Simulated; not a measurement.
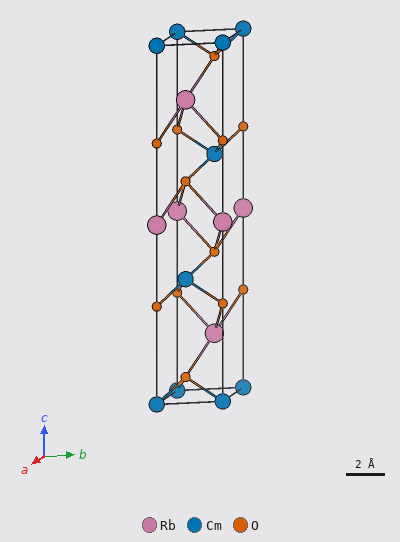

Figure 1. The input geometry (ball-and-stick view of the cell 3 times as large as that of the calculation, set on its symmetry axes, seen slightly off an axis).

## Single-point calculation, with input and output: RbCmO$_{2}$ (part 1 of 2)

RbCmO$_{2}$ (R-3m, 4 atoms in the cell), computed with DFT, PBEsol, plane waves, PAW, spin-polarised.

The structure was built on a prototype by a generator; it need not be a known phase.

Input:
```yaml
crystal:
  lattice:
    - [1.786260522816, 1.031297993586, 6.475907023583]
    - [-1.786260522816, 1.031297993586, 6.475907023583]
    - [0.0, -2.062595987486, 6.475907023533]
  atoms:
    - { symbol: Rb, position: [0.5, 0.5, 0.5] }
    - { symbol: Cm, position: [0.0, 0.0, 0.0], spin: 7.0 }
    - { symbol: O, position: [0.2727451209, 0.2727451209, 0.2727451209] }
    - { symbol: O, position: [0.7272548791, 0.7272548791, 0.7272548791] }
basis:
  ecutwfc: 420
  ecutrho_ratio: 4
kpoints:
  mp_grid: { grid: [8, 8, 8] }
hamiltonian:
  xc: pbesol
scf:
  occupations: { method: tetrahedron }
output:
  forces: true
  stress: true
  write_density: true
  write_potential: true
  elf: true
  volumetric_format: npy
magnetization:
  spin_polarized: true
```

Run as:
```bash
dft run input.yaml --threads 4 --pin off --max-ram 4096MiB --backend cpu --events-out ev --progress --plain --runs-dir out
```

Log:
```
Warning: output.forces, output.stress, relax.cell or npt_langevin: where a Kohn–Sham band that disperses or a degenerate level is filled in part under the method tetrahedron, the forces or the stress that this run publishes need not agree with its energy (scf.occupations.method in the input reference, under Limitations); prefer a smearing scheme for the forces or the stress
basis.fft_grid_basis auto: the FFT boxes are laid along the combinations [[1, -1, 0], [0, 1, 0], [0, -1, 1]] of the cell's own vectors, 3.573, 6.796 and 3.573 Å long. The dense box has 24×48×24 points. Along the cell's own vectors, as sized, it would have 48×48×48, 4.00 times as many. Of the 12 symmetry operations that the crystal satisfies within crystal.symmetry.tolerance (time reversal apart; of a slab, those that keep its plane) the dense box along the cell's own vectors carries 12, and the one as laid loses 8 of those. basis.fft_grid_basis: typed keeps the cell's own vectors: state it where this run's energies or levels are differenced outside the engine with another run's, or held beside a run that keeps those vectors. Those combinations have planes normal to reciprocal vector 3, as the cell's own vectors have. Each planar average written beside output.write_density, output.write_potential has a row for each plane of the box: 24. The volumetric files lie along those combinations, not along the cell's own vectors: a cube or XSF file states them, and fields.json those of NumPy files.
Engine: dft, aarch64-unknown-linux-gnu
Pseudopotentials: kind: paw
Pseudopotential: Rb, paw, valence charge 9, recommended cutoff 420 eV (normal), Rb.paw
Pseudopotential: Cm, paw, valence charge 18, recommended cutoff 420 eV (normal), Cm.paw
Pseudopotential: O, paw, valence charge 6, recommended cutoff 420 eV (normal), O.paw
Functional definition: PBEsol
  exchange = pbesol_x
  correlation = pbesol_c
Crystal: 4 atoms, lattice volume = 71.578 Å³
Basis set: ecut = 420 eV, 1401 PW (Γ), FFT grids on a1−a2, a2, −a2+a3, exchange–correlation on 48×96×48 points (8 copies of the dense FFT grid, shifted against one another)
Bands: 28, of which v1, the nominal top of the filled ones, is band 20 counted from 1 (19 counted from 0)
Symmetry: 12 space group operations
Space group: R-3m (ITA 166), of the structure as read, at distance tolerance 4.2e-5 Å
Magnetic group: BNS 166.97 (UNI 1327), of the structure as read, at distance tolerance 4.2e-5 Å
k-points: 65 of 512
Non-local potential: Rb, projectors of the file, l = 0: 3, l = 1: 2, l = 2: 2
Non-local potential: Cm, projectors of the file, l = 0: 3, l = 1: 2, l = 2: 2, l = 3: 3
Non-local potential: O, projectors of the file, l = 0: 2, l = 1: 2, l = 2: 1
PAW form: soft (Blöchl's): semilocal exchange-correlation on the pseudo side does not see the compensation charge
PAW frozen core: Rb, regenerated for the run's functional, and the local potential with it (the file was generated under x = pbe(κ = 0.804, μ = 0.2195149727645171), c = pbe(β = 0.06672455060314922))
PAW frozen core: Cm, regenerated for the run's functional, and the local potential with it (the file was generated under x = pbe(κ = 0.804, μ = 0.2195149727645171), c = pbe(β = 0.06672455060314922))
PAW frozen core: O, regenerated for the run's functional, and the local potential with it (the file was generated under x = pbe(κ = 0.804, μ = 0.2195149727645171), c = pbe(β = 0.06672455060314922))
PAW one-centre angular grid: Rb, 110 points (default); XC on 64 Gauss nodes
PAW one-centre angular grid: Cm, 590 points (default); XC on 64 Gauss nodes
PAW one-centre angular grid: O, 110 points (default); XC on 64 Gauss nodes
Initial density: superposition of atomic densities (chi_scale 0.1, normalization cell, long waves kept (reshape's long-wave potential 0.11 eV rms))
Starting moments: Σ|m| = 7 μB on 1 of 4 sites
Initial wavefunctions: pseudopotential atomic-orbital guess
Functional: x = pbesol(κ = 0.804, μ = 0.12345679012345678), c = pbesol(β = 0.046)
SCF iter   1: F=—  HF=-20338.127655 eV  |F-HF|=—  |Δ(HF+E_count)|=         —  Δρ=1.28e-1 (↑1.28e-1 ↓8.57e-2)  dr2=2.40e1  dr2_m=3.24e0  M=6.336 μB ∫|m|=6.336 μB  β_m=0.49  ethr=3.10e-3  ⟨swp⟩=6.6  Hψ=17515  notcnv=0
Mixer restart at iter 1: flushing history
preconditioner: auto → Kerker (q_TF=auto, 2.466 Å⁻¹)  [metal: no gap  n_scr=22 (ndim 8)  ℏωp=26.0 eV  f_vac=0.000]
spin=Collinear: Kerker preconditioning applied to the charge; magnetization (m = ρ↑ − ρ↓) channel mixes plain (no charge-response kernel on spin).
SCF iter   2: F=—  HF=-20336.581965 eV  |F-HF|=—  |Δ(HF+E_count)|=    1.55e0  Δρ=9.03e-2 (↑9.03e-2 ↓7.27e-2)  dr2=3.03e0  dr2_m=3.76e0  M=7.000 μB ∫|m|=7.000 μB  β_m=1.00  ethr=3.10e-3  ⟨swp⟩=2.2  Hψ=7575  notcnv=0  defer=358
preconditioner: auto → Resta (q_TF=auto, 2.466 Å⁻¹)  ε∞=5.8  [insulator: Δε(μ)=0.311 eV  Ē_g=11.818 eV  n_scr=22 (ndim 8)  ℏωp=26.0 eV  f_vac=0.000  ε∞_Penn≈5.8]
spin=Collinear: Resta preconditioning applied to the charge; magnetization (m = ρ↑ − ρ↓) channel mixes plain (no charge-response kernel on spin).
SCF iter   3: F=—  HF=-20334.515441 eV  |F-HF|=—  |Δ(HF+E_count)|=    2.07e0  Δρ=2.53e-2 (↑2.53e-2 ↓1.59e-2)  dr2=7.08e-1  dr2_m=1.55e-1  M=7.000 μB ∫|m|=7.000 μB  β_m=1.00  ethr=3.10e-3  ⟨swp⟩=2.0  Hψ=7521  notcnv=0  defer=348
SCF iter   4: F=—  HF=-20335.803396 eV  |F-HF|=—  |Δ(HF+E_count)|=    1.29e0  Δρ=7.03e-3 (↑7.03e-3 ↓7.02e-3)  dr2=9.16e-2  dr2_m=1.51e-2  M=7.000 μB ∫|m|=7.000 μB  β_m=1.00  ethr=1.82e-3  ⟨swp⟩=2.3  Hψ=6049  notcnv=0  defer=348
SCF iter   5: F=—  HF=-20336.547932 eV  |F-HF|=—  |Δ(HF+E_count)|=   7.45e-1  Δρ=3.32e-3 (↑3.32e-3 ↓2.87e-3)  dr2=2.16e-2  dr2_m=1.12e-3  M=7.000 μB ∫|m|=7.000 μB  β_m=0.30  ethr=2.35e-4  ⟨swp⟩=2.7  Hψ=7577  notcnv=0  defer=348
Mixer restart at iter 5: flushing history
spin-set hold released at iteration 5 (site moments contracting): the magnetisation degrees of freedom join the quasi-Newton model from the next iteration; the mixer history was flushed
SCF iter   6: F=—  HF=-20336.987139 eV  |F-HF|=—  |Δ(HF+E_count)|=   4.39e-1  Δρ=1.86e-3 (↑1.86e-3 ↓1.64e-3)  dr2=5.26e-3  dr2_m=5.66e-4  M=7.000 μB ∫|m|=7.000 μB  β_m=0.65  ethr=5.53e-5  ⟨swp⟩=2.2  Hψ=6794  notcnv=0  defer=332
SCF iter   7: F=—  HF=-20337.379670 eV  |F-HF|=—  |Δ(HF+E_count)|=   3.93e-1  Δρ=2.18e-3 (↑2.18e-3 ↓2.17e-3)  dr2=1.28e-2  dr2_m=2.61e-4  M=7.000 μB ∫|m|=7.000 μB  β_m=0.53  ethr=1.35e-5  ⟨swp⟩=3.3  Hψ=8544  notcnv=0  defer=332
SCF iter   8: F=—  HF=-20337.376837 eV  |F-HF|=—  |Δ(HF+E_count)|=   2.83e-3  Δρ=4.68e-4 (↑4.68e-4 ↓2.59e-4)  dr2=2.18e-4  dr2_m=3.56e-5  M=7.000 μB ∫|m|=7.000 μB  β_m=0.60  ethr=1.35e-5  ⟨swp⟩=2.7  Hψ=6724  notcnv=0  defer=323
SCF iter   9: F=—  HF=-20337.376981 eV  |F-HF|=—  |Δ(HF+E_count)|=   1.45e-4  Δρ=2.09e-4 (↑1.72e-4 ↓2.09e-4)  dr2=9.26e-5  dr2_m=8.54e-6  M=7.000 μB ∫|m|=7.000 μB  β_m=0.80  ethr=5.60e-7  ⟨swp⟩=2.9  Hψ=6666  notcnv=0  defer=321
SCF iter  10: F=—  HF=-20337.377076 eV  |F-HF|=—  |Δ(HF+E_count)|=   9.50e-5  Δρ=7.11e-5 (↑7.11e-5 ↓4.71e-5)  dr2=7.61e-6  dr2_m=4.58e-7  M=7.000 μB ∫|m|=7.000 μB  β_m=0.86  ethr=2.37e-7  ⟨swp⟩=2.9  Hψ=6433  notcnv=0  defer=317
SCF iter  11: F=—  HF=-20337.377085 eV  |F-HF|=—  |Δ(HF+E_count)|=   8.53e-6  Δρ=1.93e-5 (↑1.93e-5 ↓1.22e-5)  dr2=8.48e-7  dr2_m=2.65e-8  M=7.000 μB ∫|m|=7.000 μB  β_m=0.93  ethr=1.95e-8  ⟨swp⟩=3.0  Hψ=6714  notcnv=0  defer=316
iter 12 met the thresholds in force, and the SCF goes on: an eigenvalue changes by 713.22 meV, over its tolerance of 10.00 meV (output.eigenvalues, Limitations)
SCF iter  12: F=-20337.377085 eV  HF=-20337.377085 eV  |F-HF|=5.74e-9  |Δ(HF+E_count)|=   2.80e-7  Δρ=2.86e-6 (↑2.86e-6 ↓2.13e-6)  dr2=1.69e-8  dr2_m=2.78e-10  M=7.000 μB ∫|m|=7.000 μB  β_m=0.97  ethr=2.56e-10  ⟨swp⟩=11.4  Hψ=28234  notcnv=0
iter 13 met the thresholds in force, and the SCF goes on: an eigenvalue changes by 13.82 meV, over its tolerance of 10.00 meV (output.eigenvalues, Limitations)
SCF iter  13: F=-20337.377085 eV  HF=-20337.377085 eV  |F-HF|=4.98e-10  |Δ(HF+E_count)|=   8.93e-9  Δρ=7.35e-7 (↑7.05e-7 ↓7.35e-7)  dr2=2.10e-9  dr2_m=1.02e-11  M=7.000 μB ∫|m|=7.000 μB  β_m=0.98  ethr=4.33e-11  ⟨swp⟩=5.7  Hψ=20158  notcnv=0
SCF iter  14: F=-20337.377085 eV  HF=-20337.377085 eV  |F-HF|=5.09e-11  |Δ(HF+E_count)|=   1.06e-9  Δρ=3.40e-7 (↑3.40e-7 ↓2.43e-7)  dr2=2.44e-10  dr2_m=5.98e-12  M=7.000 μB ∫|m|=7.000 μB  ethr=5.38e-12  ⟨swp⟩=5.0  Hψ=19275  notcnv=0
SCF 1 converged in 14 iterations: F = -20337.377085 eV  dr2 = 2.44e-10
  greatest PAW one-centre occupation: 0.994 electrons in one spin orbital (limit 2), on the Cm atom at site 1 (counted from 0), in its partial waves of l = 0
```

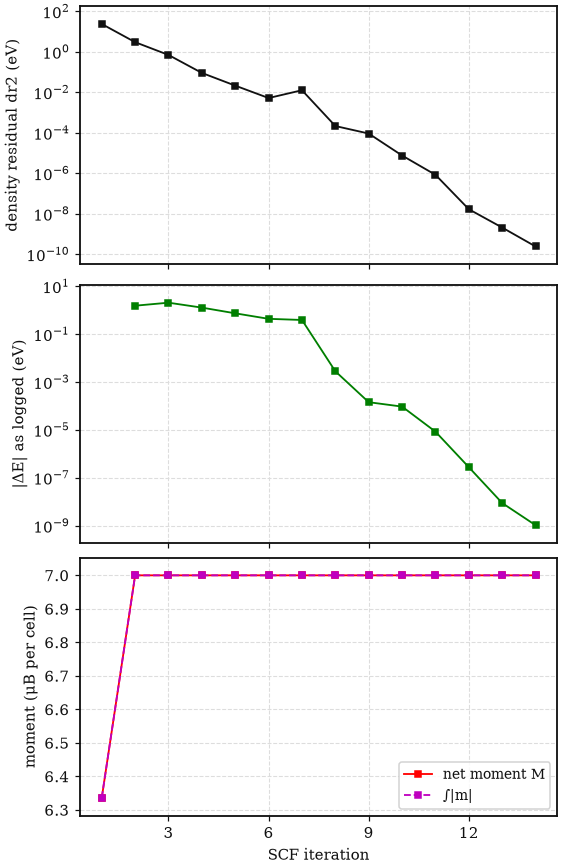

Figure 2. Convergence of the self-consistent field: density residual dr2, size of the energy change and magnetic moment against the SCF iteration. The residual comes down, with one marked jump up, by a factor of about 2.5, at step 7. The net moment goes from 6.3 to 7.0 μB per cell.

```
this state was not tested for a lower state beside it, because cold or Methfessel-Paxton smearing, or corrected tetrahedra, fill the levels in a way that the test cannot read (fill_not_monotonic; see scf.lower_state_search)
SCF converged after 14 iterations
an eigenvalue changed by more than its tolerance at an iteration that met the thresholds in force, so the SCF went on 2 times: the last check found none over its tolerance
Magnetization: 7.0000 μB (23.0000 up, 16.0000 down)
Absolute magnetization: 7.0006 μB (∫|ρ↑−ρ↓|, with the PAW one-centre terms)
Spin contamination: 0.0107 ħ² per cell (⟨S²⟩ above its minimum at these occupations)
Per-site moments (μB) at R_I (Å): [(0.009553939925995188, 1.202736892978817), (6.302834140048662, 0.9796197758934235), (0.027147045885575063, 0.9796197758934235), (0.027147045885574816, 0.9796197758934235)]
Free energy (F): -20337.377085 eV
Harris-Foulkes:  -20337.377085 eV  (|F-HF|=5.09e-11)
Internal energy: -20337.377085 eV  (E = F + TS)
E sigma→0 (E₀):  -20337.377085 eV
Fermi energy:    11.106204 eV
--- Per-component energies (eV) ---
  E_band       = -18.555935
  E_kinetic    = 902.450273
  E_local      = -3464.298637  (includes V_loc(G=0)·N_el)
  E_nonlocal   = 1056.433222
  E_hartree    = 1297.665717
  E_xc         = -452.660317
  E_vxc        = -518.849846  (∫ρ·V_xc dr)
  E_paw        = -16580.606393  (= ΣΔE_a)
  E_vpaw       = -589.626535  (= ΣTr[D̂ρ^β])
  E_aug_tail   = 0.004830  (compensation charges beyond the density's cutoff)
  E_ewald      = -3096.811665
  E_core_change = 0.445885  (= ΣΔE_core)
  E_smearing   = -0.000000  (= −TS)
  E_closure    = -0.000000  (closes the sum)
  Σ components = -20337.377085   (vs F -20337.377085, Δ=0.00e0)
```

The run behind this (4 atoms in its input) took 17 s on 4 threads of Arm Neoverse N1. The host was shared, and the program was a development build.
